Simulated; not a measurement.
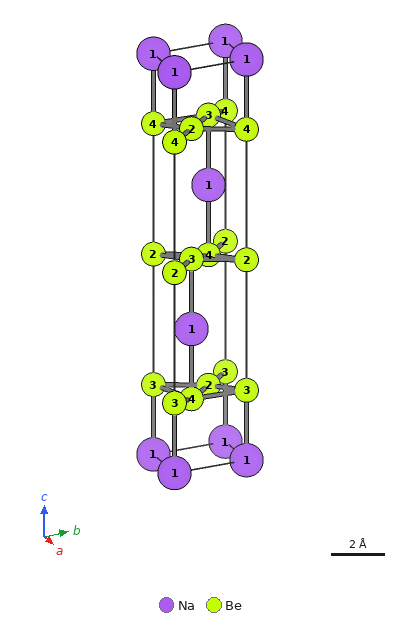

**Figure 1.** The structure (ball-and-stick view of the cell 3 times as large as that of the calculation, set on its symmetry axes, seen slightly off an axis; atoms are numbered from 1 in the order of the input).

# Single-point calculation, with input and output: NaBe$_{3}$

NaBe$_{3}$ (4 atoms in the cell), computed with DFT PBE, scalar-relativistic, plane waves, PAW, no spin polarisation.

The structure was made by swapping elements on the sites of another compound; it need not be a known phase. It belongs to a series of runs on one base structure; here: the structure that the rattled BiF3 (D0_3) type (Fm-3m, No. 225) fell into. Figures and captions count atoms from 1; the log counts them from 0 in places.

### Log
```
basis.fft_grid_basis auto: the FFT boxes are laid along the combinations [[1, 0, -1], [0, 1, -1], [0, 0, 1]] of the cell's own vectors, 3.694, 3.694 and 5.579 Å long. The dense box has 25×25×40 points. Along the cell's own vectors, as sized, it would have 40×40×40, 2.56 times as many. Of the 12 symmetry operations that the crystal satisfies within crystal.symmetry.tolerance (time reversal apart; of a slab, those that keep its plane) the dense box along the cell's own vectors carries 12, and the one as laid loses 8 of those. basis.fft_grid_basis: typed keeps the cell's own vectors: state it where this run's energies or levels are differenced outside the engine with another run's, or held beside a run that keeps those vectors.
Engine: dft, aarch64-unknown-linux-gnu
Pseudopotentials: kind: paw
Pseudopotential: Na, paw, valence charge 9, recommended cutoff 420 eV (normal), Na.paw
Pseudopotential: Be, paw, valence charge 2, recommended cutoff 420 eV (normal), Be.paw
Functional definition: PBE
  parameter kappa = 0.804
  parameter beta = 0.06672455060314922
  exchange = pbe_x(kappa = kappa, mu = beta*pi^2/3)
  correlation = pbe_c(beta = beta)
Crystal: 4 atoms, lattice volume = 60.904 Å³
Basis set: ecut = 420 eV, 1211 PW (Γ), FFT grids on a1−a3, a2−a3, a3, exchange–correlation on 50×50×80 points (8 copies of the dense FFT grid, shifted against one another)
Bands: 12, of which v1, the nominal top of the filled ones, is band 8 counted from 1 (7 counted from 0)
Symmetry: 12 space group operations
Space group: R-3m (ITA 166), of the structure as read, at distance tolerance 3.9e-5 Å
k-points: 32 of 216
Non-local potential: Na, projectors of the file, l = 0: 3, l = 1: 2, l = 2: 1
Non-local potential: Be, projectors of the file, l = 0: 2, l = 1: 2, l = 2: 1
PAW form: soft (Blöchl's): semilocal exchange-correlation on the pseudo side does not see the compensation charge
PAW one-centre angular grid: Na, 110 points (default); XC on 64 Gauss nodes
PAW one-centre angular grid: Be, 110 points (default); XC on 64 Gauss nodes
Initial density: superposition of atomic densities (neutral atoms: chi_scale 0, normalization atom), corrected by the library's trained network
Initial wavefunctions: pseudopotential atomic-orbital guess
Functional: x = pbe(κ = 0.804, μ = 0.2195149727645171), c = pbe(β = 0.06672455060314922)
SCF iter   1: F=—  HF=-1763.642022 eV  |F-HF|=—  |Δ(HF+E_count)|=         —  Δρ=1.30e-3  dr2=4.15e-3  ethr=1.77e-3  ⟨swp⟩=5.8  Hψ=2300  notcnv=0
preconditioner: auto → none  [insulator: Δε(μ)=0.144 eV  Ē_g=7.048 eV  σ=0.100 eV  W_gap=0.52  n_scr=14 (ndim 8)  ℏωp=12.6 eV  f_vac=0.000  D(μ)=1.94/eV (n_scr^D=14)  ε∞_Penn≈4.2]
SCF iter   2: F=—  HF=-1763.641251 eV  |F-HF|=—  |Δ(HF+E_count)|=   7.71e-4  Δρ=7.97e-4  dr2=7.56e-4  ethr=2.77e-5  ⟨swp⟩=2.0  Hψ=780  notcnv=0
SCF iter   3: F=—  HF=-1763.641138 eV  |F-HF|=—  |Δ(HF+E_count)|=   1.13e-4  Δρ=3.22e-4  dr2=6.30e-5  ethr=5.04e-6  ⟨swp⟩=2.1  Hψ=447  notcnv=0
SCF iter   4: F=—  HF=-1763.641234 eV  |F-HF|=—  |Δ(HF+E_count)|=   9.61e-5  Δρ=4.88e-5  dr2=1.74e-6  ethr=4.20e-7  ⟨swp⟩=2.5  Hψ=547  notcnv=0
iter 5 did not close the SCF: its close was put off for the readings that it lacked (scf_convergence_deferred on its scf_iter line)
SCF iter   5: F=-1763.641234 eV  HF=-1763.641234 eV  |F-HF|=1.93e-10  |Δ(HF+E_count)|=   5.44e-8  Δρ=7.40e-6  dr2=7.37e-8  ethr=1.16e-8  ⟨swp⟩=2.2  Hψ=596  notcnv=0
SCF iter   6: F=-1763.641234 eV  HF=-1763.641234 eV  |F-HF|=2.82e-9  |Δ(HF+E_count)|=   2.57e-8  Δρ=2.40e-6  dr2=2.39e-9  ethr=4.91e-10  ⟨swp⟩=3.4  Hψ=1425  notcnv=0
SCF 1 converged in 6 iterations: F = -1763.641234 eV  dr2 = 2.39e-9
  greatest PAW one-centre occupation: 0.999 electrons in one spin orbital (limit 2), on the Na atom at site 0 (counted from 0), in its partial waves of l = 0
SCF converged after 6 iterations
Free energy (F): -1763.641234 eV
Harris-Foulkes:  -1763.641234 eV  (|F-HF|=2.82e-9)
Internal energy: -1763.631889 eV  (E = F + TS)
E sigma→0 (E₀):  -1763.636562 eV
Entropy (-TS):   -0.009345 eV (-2.336 meV/atom)
Fermi energy:    3.334833 eV
--- Per-component energies (eV) ---
  E_band       = -219.470091
  E_kinetic    = 178.384844
  E_local      = -1433.679309  (includes V_loc(G=0)·N_el)
  E_nonlocal   = 130.029763
  E_hartree    = 529.489989
  E_xc         = -95.640640
  E_vxc        = -108.960881  (∫ρ·V_xc dr)
  E_paw        = -442.007638  (= ΣΔE_a)
  E_vpaw       = -44.223877  (= ΣTr[D̂ρ^β])
  E_aug_tail   = -0.000034  (compensation charges beyond the density's cutoff)
  E_ewald      = -630.208865
  E_smearing   = -0.009345  (= −TS)
  E_closure    = -0.000000  (closes the sum)
  Σ components = -1763.641234   (vs F -1763.641234, Δ=0.00e0)
--- Forces (eV/Å), atoms counted from 1 ---
  atom   1  Na    -0.00000000     0.00000000     0.00000000
  atom   2  Be     0.00000000     0.00000000    -0.00000000
  atom   3  Be    -0.00000000    -0.00000000     0.02079717
  atom   4  Be    -0.00000000     0.00000000    -0.02079717
  max |Σ_I F_I| component: 3.47e-18 eV/Å
--- Stress (GPa, compression-positive) ---
        0.207481      -0.000000      -0.000000
       -0.000000       0.207481       0.000000
       -0.000000       0.000000      -0.051679
  P = ⅓ Tr σ = 0.1211 GPa (1.211 kbar)
--- Band table (eV; the first three rows and the last of 32) ---
  k-point 0: bands = ["-48.8647", "-20.7862", "-20.7862", "-20.7664", "-3.8289", "1.3100", "4.2341", "5.7650", "5.7650", "5.8119", "5.8119", "12.3539"]
  k-point 1: bands = ["-48.8643", "-20.7940", "-20.7880", "-20.7651", "-3.5173", "1.6205", "3.2726", "3.8253", "4.6928", "7.6079", "8.5066", "9.9153"]
  k-point 2: bands = ["-48.8636", "-20.8096", "-20.7917", "-20.7627", "-2.5991", "0.8717", "2.5964", "2.6414", "5.8585", "6.9794", "8.1855", "9.9124"]
  k-point 31: bands = ["-48.8647", "-20.7862", "-20.7862", "-20.7670", "-3.5143", "-0.2359", "5.7644", "5.7644", "5.7776", "5.7776", "7.9670", "10.2053"]
```

The run was set up as follows.

### Input file
```yaml
crystal:
  lattice:
    - [1.8467534563, 1.0662236051, 5.1551035968]
    - [-1.8467534563, 1.0662236051, 5.1551035968]
    - [0.0, -2.1324472103, 5.1551035968]
  atoms:
    - { symbol: Na, position: [0.0, 0.0, 0.0] }
    - { symbol: Be, position: [0.5, 0.5, 0.5] }
    - { symbol: Be, position: [0.174384315, 0.174384315, 0.174384315] }
    - { symbol: Be, position: [0.825615685, 0.825615685, 0.825615685] }
basis:
  ecutwfc: 420
kpoints:
  mp_grid: { grid: [6, 6, 6] }
hamiltonian:
  xc: pbe
scf:
  occupations: { method: gaussian, width: 0.1 }
  lower_state_search: "off"
output:
  forces: true
  stress: true
  eigenvalues: true
```

Launch command:
```bash
dft run input.yaml --threads 1 --pin off --max-ram 2560MiB --backend cpu --events-out ev --progress --plain --runs-dir out
```

### Summary

| quantity | value |
| --- | --- |
| outcome | converged |
| space group (tolerance 0.01 Å) | R-3m (166) |
| electrons treated | 15 |
| free energy | −1763.6412 eV |
| Fermi energy | 3.335 eV |
| gap on the k-point mesh | none (metallic) |
| pressure | 0.12 GPa |
| largest force (length of the vector) | 0.021 eV/Å |
| hardware | 1 thread of Arm Neoverse V2, 24 GiB of memory available, shared host |
| wall time | 1.1 s |
| peak memory | 0.3 GiB |
